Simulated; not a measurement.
**Geometry relaxation of Zr$_{3}$S (part 1 of 2)**

- system: Zr$_{3}$S (R-3c, 8 atoms in the cell)
- method: DFT PBE, scalar-relativistic, plane waves, PAW, no spin polarisation

Figures and captions count atoms from 1; the log counts them from 0 in places.

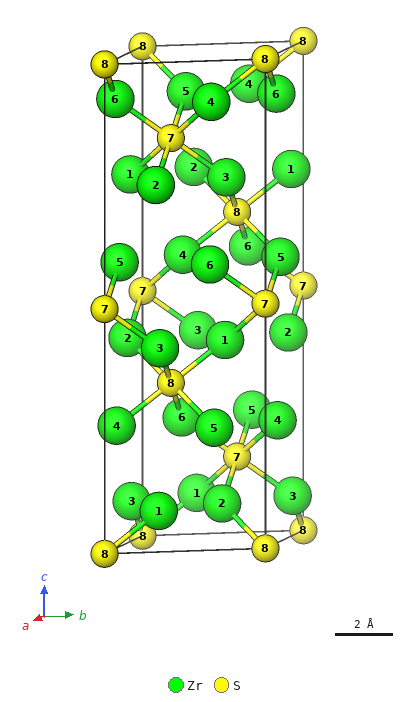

Figure 1. The structure as given in the input (ball-and-stick view of the cell 3 times as large as that of the calculation, set on its symmetry axes, seen slightly off an axis; atoms are numbered from 1 in the order of the input). An atom can appear more than once, as a periodic image. Near neighbours in the periodic cell (some may lie outside the picture): Zr has 2 S at 2.48 Å; S has 6 Zr at 2.48 Å.

Summary

```tsv
quantity	value
outcome	converged
space group (tolerance 0.01 Å)	R-3c (167)
electrons treated	84
free energy	−26913.2112 eV
Fermi energy	12.941 eV
gap on the k-point mesh	none (metallic)
pressure	0.00 GPa
final volume	174.26 Å³
largest force (length of the vector) at the end	under 0.001 eV/Å
final cell	a = 6.698 Å, b = 6.698 Å, c = 6.698 Å, α = 52.34°, β = 52.34°, γ = 52.34°
hardware	4 threads of Intel Xeon (Granite Rapids), 16 GiB of memory available, shared host
wall time	12 s (CPU time 46 s)
peak memory	0.78 GiB
```

The input
```yaml
crystal:
  lattice:
    - [2.9541772848, 1.7055950506, 5.7647730474]
    - [-2.9541772848, 1.7055950506, 5.7647730474]
    - [0.0, -3.4111901012, 5.7647730474]
  atoms:
    - { symbol: Zr, position: [0.0685296217, 0.4314703783, 0.75] }
    - { symbol: Zr, position: [0.75, 0.0685296217, 0.4314703783] }
    - { symbol: Zr, position: [0.4314703783, 0.75, 0.0685296217] }
    - { symbol: Zr, position: [0.9314703783, 0.5685296217, 0.25] }
    - { symbol: Zr, position: [0.25, 0.9314703783, 0.5685296217] }
    - { symbol: Zr, position: [0.5685296217, 0.25, 0.9314703783] }
    - { symbol: S, position: [0.5, 0.5, 0.5] }
    - { symbol: S, position: [0.0, 0.0, 0.0] }
basis:
  ecutwfc: 420
kpoints:
  mp_grid: { grid: [6, 6, 6] }
hamiltonian:
  xc: pbe
scf:
  occupations: { method: gaussian, width: 0.1 }
output:
  forces: true
  stress: true
  eigenvalues: true
relax:
  adjacent_minimum: "off"
  f_tol: 0.005
  max_steps: 80
  cell: { stress_tol: 0.05 }
```

Launch command:
```bash
dft run input.yaml --threads 4 --pin off --max-ram 12288MiB --backend cpu --events-out ev --progress --plain --runs-dir out
```

Output
```
Engine: dft, x86_64-unknown-linux-gnu
Pseudopotentials: kind: paw
Pseudopotential: Zr, paw, valence charge 12, recommended cutoff 420 eV (normal), Zr.paw
Pseudopotential: S, paw, valence charge 6, recommended cutoff 420 eV (normal), S.paw
Functional definition: PBE
  parameter kappa = 0.804
  parameter beta = 0.06672455060314922
  exchange = pbe_x(kappa = kappa, mu = beta*pi^2/3)
  correlation = pbe_c(beta = beta)
Crystal: 8 atoms, lattice volume = 174.279 Å³
Basis set: ecut = 420 eV, 3385 PW (Γ), exchange–correlation on 90×90×90 points (8 copies of the dense FFT grid, shifted against one another)
Bands: 51, of which v1, the nominal top of the filled ones, is band 42 counted from 1 (41 counted from 0)
Symmetry: 12 space group operations
Space group: R-3c (ITA 167), of the structure as read, at distance tolerance 5.6e-5 Å
k-points: 32 of 216
Non-local potential: Zr, projectors of the file, l = 0: 3, l = 1: 2, l = 2: 2, l = 3: 2
Non-local potential: S, projectors of the file, l = 0: 2, l = 1: 2, l = 2: 2
PAW form: soft (Blöchl's): semilocal exchange-correlation on the pseudo side does not see the compensation charge
PAW one-centre angular grid: Zr, 590 points (default); XC on 64 Gauss nodes
PAW one-centre angular grid: S, 110 points (default); XC on 64 Gauss nodes
Initial density: superposition of atomic densities (neutral atoms: chi_scale 0, normalization atom), corrected by the library's trained network
Initial wavefunctions: pseudopotential atomic-orbital guess
Functional: x = pbe(κ = 0.804, μ = 0.2195149727645171), c = pbe(β = 0.06672455060314922)
SCF iter   1: F=—  HF=-26913.276571 eV  |F-HF|=—  |Δ(HF+E_count)|=         —  Δρ=7.27e-3  dr2=2.23e-1  ethr=1.77e-3  ⟨swp⟩=6.2  Hψ=6493  notcnv=0
preconditioner: auto → Kerker (q_TF=auto, 2.416 Å⁻¹)  [metal: Δε(μ)=0.091 eV  Ē_g=5.482 eV  σ=0.100 eV  W_gap=0.48  n_scr=46 (ndim 8)  ℏωp=16.9 eV  f_vac=0.000  D(μ)=3.19/eV (n_scr^D=14)]
SCF iter   2: F=—  HF=-26913.232022 eV  |F-HF|=—  |Δ(HF+E_count)|=   4.45e-2  Δρ=4.15e-3  dr2=7.61e-2  ethr=2.66e-4  ⟨swp⟩=1.0  Hψ=1888  notcnv=0
SCF iter   3: F=—  HF=-26913.211562 eV  |F-HF|=—  |Δ(HF+E_count)|=   2.05e-2  Δρ=8.03e-4  dr2=2.10e-3  ethr=9.07e-5  ⟨swp⟩=2.0  Hψ=2075  notcnv=0
SCF iter   4: F=—  HF=-26913.211063 eV  |F-HF|=—  |Δ(HF+E_count)|=   4.99e-4  Δρ=2.28e-4  dr2=8.76e-5  ethr=2.50e-6  ⟨swp⟩=2.0  Hψ=2078  notcnv=0
SCF iter   5: F=—  HF=-26913.211085 eV  |F-HF|=—  |Δ(HF+E_count)|=   2.23e-5  Δρ=4.52e-5  dr2=4.03e-6  ethr=1.04e-7  ⟨swp⟩=2.3  Hψ=2882  notcnv=0  defer=43
SCF iter   6: F=—  HF=-26913.211085 eV  |F-HF|=—  |Δ(HF+E_count)|=   3.38e-7  Δρ=9.04e-6  dr2=1.74e-7  ethr=4.80e-9  ⟨swp⟩=2.1  Hψ=2361  notcnv=0  defer=46
SCF iter   7: F=-26913.211085 eV  HF=-26913.211085 eV  |F-HF|=2.50e-9  |Δ(HF+E_count)|=   8.28e-9  Δρ=1.85e-6  dr2=7.32e-9  ethr=1.19e-10  ⟨swp⟩=9.7  Hψ=5990  notcnv=0
SCF 1 converged in 7 iterations: F = -26913.211085 eV  dr2 = 7.32e-9
  greatest PAW one-centre occupation: 0.996 electrons in one spin orbital (limit 2), on the Zr atom at site 5 (counted from 0), in its partial waves of l = 0
relax step   1: F+E_penalty+E_count = -26913.21108453 eV  Δ(F+E_penalty+E_count) = +0.000e0 eV  max|allowed force component| = 1.395e-2 eV/Å  Δτ_max = 0.0000 Å  P = -0.039 GPa  Ω = 174.279 Å³  (7 SCF iters, dr2 threshold 1.00e-7 eV, accepted)
Crystal: 8 atoms, lattice volume = 174.636 Å³
Initial density: handed on by an earlier stage of this run
Initial wavefunctions: those handed on with the density
iter 1 solved again at ethr=2.40e-6 eV; its pass at ethr=3.10e-3 eV (dr2=2.01e-3 eV) is discarded
SCF iter   1: F=—  HF=-26913.210823 eV  |F-HF|=—  |Δ(HF+E_count)|=         —  Δρ=6.64e-4  dr2=1.94e-3  ethr=2.40e-6  ⟨swp⟩=2.0  Hψ=6187  notcnv=0
preconditioner: auto → Kerker (q_TF=auto, 2.415 Å⁻¹)  [metal: Δε(μ)=0.078 eV  Ē_g=5.396 eV  σ=0.100 eV  W_gap=0.42  n_scr=46 (ndim 8)  ℏωp=16.9 eV  f_vac=0.000  D(μ)=3.43/eV (n_scr^D=14)]
SCF iter   2: F=—  HF=-26913.210496 eV  |F-HF|=—  |Δ(HF+E_count)|=   3.27e-4  Δρ=3.78e-4  dr2=6.96e-4  ethr=2.31e-6  ⟨swp⟩=1.1  Hψ=1634  notcnv=0
SCF iter   3: F=—  HF=-26913.210319 eV  |F-HF|=—  |Δ(HF+E_count)|=   1.77e-4  Δρ=5.01e-5  dr2=6.69e-6  ethr=8.29e-7  ⟨swp⟩=2.0  Hψ=1996  notcnv=0
SCF iter   4: F=—  HF=-26913.210343 eV  |F-HF|=—  |Δ(HF+E_count)|=   2.42e-5  Δρ=1.22e-5  dr2=4.06e-7  ethr=7.96e-9  ⟨swp⟩=2.0  Hψ=2169  notcnv=0
SCF iter   5: F=—  HF=-26913.210343 eV  |F-HF|=—  |Δ(HF+E_count)|=   6.43e-8  Δρ=3.08e-6  dr2=2.34e-8  ethr=4.84e-10  ⟨swp⟩=2.0  Hψ=2211  notcnv=0
SCF iter   6: F=-26913.210343 eV  HF=-26913.210343 eV  |F-HF|=5.02e-10  |Δ(HF+E_count)|=   4.31e-9  Δρ=6.96e-7  dr2=1.16e-9  ethr=1.45e-11  ⟨swp⟩=4.8  Hψ=5438  notcnv=0
SCF 2 converged in 6 iterations: F = -26913.210343 eV  dr2 = 1.16e-9
relax step   2: F+E_penalty+E_count = -26913.21034307 eV  Δ(F+E_penalty+E_count) = +7.415e-4 eV  max|allowed force component| = 3.594e-2 eV/Å  Δτ_max = 0.0063 Å  P = -0.167 GPa  Ω = 174.636 Å³  energy of the carried Pulay correction = -5.137e-5 eV  (6 SCF iters, dr2 threshold 1.22e-8 eV, rejected (line search))
Crystal: 8 atoms, lattice volume = 173.991 Å³
Basis set: ecut = 420 eV, 3373 PW (Γ), exchange–correlation on 90×90×90 points (8 copies of the dense FFT grid, shifted against one another)
iter 1 solved again at ethr=9.70e-7 eV; its pass at ethr=3.10e-3 eV (dr2=8.15e-4 eV) is discarded
SCF iter   1: F=—  HF=-26913.211186 eV  |F-HF|=—  |Δ(HF+E_count)|=         —  Δρ=4.39e-4  dr2=7.92e-4  ethr=9.70e-7  ⟨swp⟩=2.1  Hψ=6520  notcnv=0
preconditioner: auto → Kerker (q_TF=auto, 2.416 Å⁻¹)  [metal: Δε(μ)=0.083 eV  Ē_g=5.394 eV  σ=0.100 eV  W_gap=0.44  n_scr=46 (ndim 8)  ℏωp=16.9 eV  f_vac=0.000  D(μ)=3.42/eV (n_scr^D=14)]
SCF iter   2: F=—  HF=-26913.211057 eV  |F-HF|=—  |Δ(HF+E_count)|=   1.29e-4  Δρ=2.51e-4  dr2=2.81e-4  ethr=9.43e-7  ⟨swp⟩=1.1  Hψ=1634  notcnv=0
SCF iter   3: F=—  HF=-26913.210979 eV  |F-HF|=—  |Δ(HF+E_count)|=   7.74e-5  Δρ=3.07e-5  dr2=2.73e-6  ethr=3.35e-7  ⟨swp⟩=2.0  Hψ=1953  notcnv=0
SCF iter   4: F=—  HF=-26913.211015 eV  |F-HF|=—  |Δ(HF+E_count)|=   3.57e-5  Δρ=9.48e-6  dr2=1.79e-7  ethr=3.24e-9  ⟨swp⟩=2.0  Hψ=2161  notcnv=0
SCF iter   5: F=—  HF=-26913.211015 eV  |F-HF|=—  |Δ(HF+E_count)|=   2.54e-8  Δρ=1.93e-6  dr2=8.56e-9  ethr=2.13e-10  ⟨swp⟩=2.0  Hψ=1993  notcnv=0
SCF iter   6: F=—  HF=-26913.211015 eV  |F-HF|=—  |Δ(HF+E_count)|=   1.22e-9  Δρ=4.23e-7  dr2=3.73e-10  ethr=1.02e-11  ⟨swp⟩=2.2  Hψ=2227  notcnv=0
SCF iter   7: F=-26913.211015 eV  HF=-26913.211015 eV  |F-HF|=0.00e0  |Δ(HF+E_count)|=  4.37e-11  Δρ=9.76e-8  dr2=1.69e-11  ethr=1.00e-12  ⟨swp⟩=4.3  Hψ=5759  notcnv=0
SCF 3 converged in 7 iterations: F = -26913.211015 eV  dr2 = 1.69e-11
  greatest PAW one-centre occupation: 0.996 electrons in one spin orbital (limit 2), on the Zr atom at site 4 (counted from 0), in its partial waves of l = 0
relax step   3: F+E_penalty+E_count = -26913.21101508 eV  Δ(F+E_penalty+E_count) = +6.945e-5 eV  max|allowed force component| = 1.007e-2 eV/Å  Δτ_max = 0.0021 Å  P = +0.190 GPa  Ω = 173.991 Å³  energy of the carried Pulay correction = +4.161e-5 eV  (7 SCF iters, rejected (line search))
Crystal: 8 atoms, lattice volume = 174.258 Å³
iter 1 solved again at ethr=3.78e-8 eV; its pass at ethr=3.10e-3 eV (dr2=3.18e-5 eV) is discarded
SCF iter   1: F=—  HF=-26913.211131 eV  |F-HF|=—  |Δ(HF+E_count)|=         —  Δρ=8.54e-5  dr2=3.31e-5  ethr=3.78e-8  ⟨swp⟩=2.0  Hψ=7154  notcnv=0
preconditioner: auto → Kerker (q_TF=auto, 2.416 Å⁻¹)  [metal: Δε(μ)=0.082 eV  Ē_g=5.392 eV  σ=0.100 eV  W_gap=0.44  n_scr=46 (ndim 8)  ℏωp=16.9 eV  f_vac=0.000  D(μ)=3.42/eV (n_scr^D=14)]
SCF iter   2: F=—  HF=-26913.211123 eV  |F-HF|=—  |Δ(HF+E_count)|=   8.06e-6  Δρ=4.65e-5  dr2=1.08e-5  ethr=3.78e-8  ⟨swp⟩=1.1  Hψ=1634  notcnv=0
SCF iter   3: F=—  HF=-26913.211115 eV  |F-HF|=—  |Δ(HF+E_count)|=   7.84e-6  Δρ=8.12e-6  dr2=3.23e-7  ethr=1.28e-8  ⟨swp⟩=2.0  Hψ=2038  notcnv=0
SCF iter   4: F=—  HF=-26913.211155 eV  |F-HF|=—  |Δ(HF+E_count)|=   3.97e-5  Δρ=2.33e-6  dr2=1.10e-8  ethr=3.85e-10  ⟨swp⟩=2.0  Hψ=2146  notcnv=0
SCF iter   5: F=—  HF=-26913.211155 eV  |F-HF|=—  |Δ(HF+E_count)|=   1.79e-9  Δρ=5.01e-7  dr2=5.99e-10  ethr=1.31e-11  ⟨swp⟩=2.0  Hψ=2675  notcnv=0
SCF iter   6: F=-26913.211155 eV  HF=-26913.211155 eV  |F-HF|=7.28e-12  |Δ(HF+E_count)|=  1.09e-10  Δρ=1.06e-7  dr2=2.27e-11  ethr=1.00e-12  ⟨swp⟩=4.0  Hψ=5310  notcnv=0
SCF 4 converged in 6 iterations: F = -26913.211155 eV  dr2 = 2.27e-11
relax step   4: F+E_penalty+E_count = -26913.21115472 eV  Δ(F+E_penalty+E_count) = -7.019e-5 eV  max|allowed force component| = 2.353e-4 eV/Å  Δτ_max = 0.0015 Å  P = +0.001 GPa  Ω = 174.258 Å³  energy of the carried Pulay correction = +3.017e-6 eV  (6 SCF iters, accepted)
Initial wavefunctions: pseudopotential atomic-orbital guess (no wavefunctions were taken with the density)
iter 1 solved again at ethr=4.19e-7 eV; its pass at ethr=3.10e-3 eV (dr2=3.52e-4 eV) is discarded
SCF iter   1: F=—  HF=-26913.211118 eV  |F-HF|=—  |Δ(HF+E_count)|=         —  Δρ=1.12e-6  dr2=2.56e-9  ethr=4.19e-7  ⟨swp⟩=3.1  Hψ=10254  notcnv=0
eigensolver tolerance schedule: the retry pair's looser diagonalisation over-reported the residual by 137680.66 of it (diagonalisation noise at an unbounded share of the residual, at the tolerance the schedule requests for it); recorded, not acted on — ethr = c·dr2/N_el stays at c = 1.0e-1
preconditioner: auto → Kerker (q_TF=auto, 2.416 Å⁻¹)  [metal: Δε(μ)=0.082 eV  Ē_g=5.393 eV  σ=0.100 eV  W_gap=0.44  n_scr=46 (ndim 8)  ℏωp=16.9 eV  f_vac=0.000  D(μ)=3.42/eV (n_scr^D=14)]
SCF iter   2: F=—  HF=-26913.211151 eV  |F-HF|=—  |Δ(HF+E_count)|=   3.31e-5  Δρ=6.68e-7  dr2=7.70e-10  ethr=3.04e-12  ⟨swp⟩=3.9  Hψ=4539  notcnv=0
SCF iter   3: F=—  HF=-26913.211151 eV  |F-HF|=—  |Δ(HF+E_count)|=  1.49e-10  Δρ=4.39e-7  dr2=3.02e-10  ethr=1.00e-12  ⟨swp⟩=1.3  Hψ=1652  notcnv=0
SCF iter   4: F=-26913.211151 eV  HF=-26913.211151 eV  |F-HF|=1.46e-11  |Δ(HF+E_count)|=  9.46e-11  Δρ=1.34e-7  dr2=2.96e-11  ethr=1.00e-12  ⟨swp⟩=4.1  Hψ=5758  notcnv=0
SCF 5 converged in 4 iterations: F = -26913.211151 eV  dr2 = 2.96e-11
  greatest PAW one-centre occupation: 0.996 electrons in one spin orbital (limit 2), on the Zr atom at site 3 (counted from 0), in its partial waves of l = 0
relax step   5: F+E_penalty+E_count = -26913.21115100 eV  Δ(F+E_penalty+E_count) = +3.725e-6 eV  max|allowed force component| = 2.350e-4 eV/Å  Δτ_max = 0.0000 Å  P = +0.001 GPa  Ω = 174.258 Å³  stress off target by 1.60e-3 GPa  SCF on the basis re-selected at this cell (its energy is not comparable with the rows above)  (4 SCF iters)
```

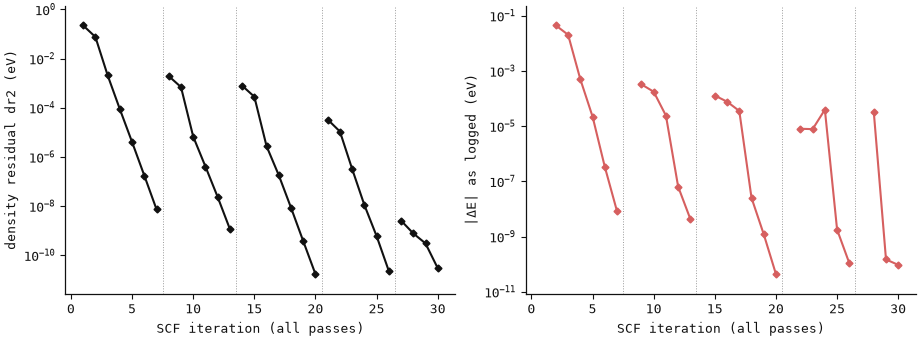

Figure 2. Convergence of the self-consistent field: density residual dr2 and size of the energy change against the SCF iteration. The dotted lines part the SCF passes of the relaxation: geometry steps, rejected trials and re-solves on a re-selected basis. The 5 passes take 4 to 7 iterations each, 30 in all.
